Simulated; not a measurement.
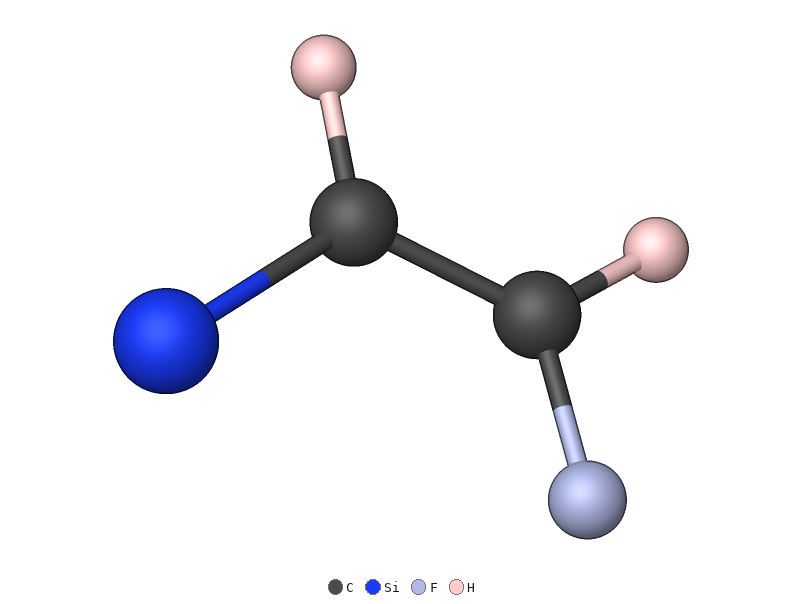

Every bond is drawn as one stick, whatever its order.

Charge +1, singlet. Computed geometry: PBE0-D4/def2-TZVP optimisation. No frequency run is at hand to confirm it as a minimum.

Identify the structure.

It has 6 atoms: 2 carbon, 2 hydrogen, 1 fluorine and 1 silicon (C₂H₂FSi⁺). This geometry has Cs symmetry. All atoms lie on one plane. Coordination: 2 C trigonal planar.

A run of the PBE0-D4/def2-TZVP calculation behind this (6 atoms in its input) took 24 s of wall time on 2 threads of Arm Neoverse V2. The host was shared with other jobs. The program was a development build.
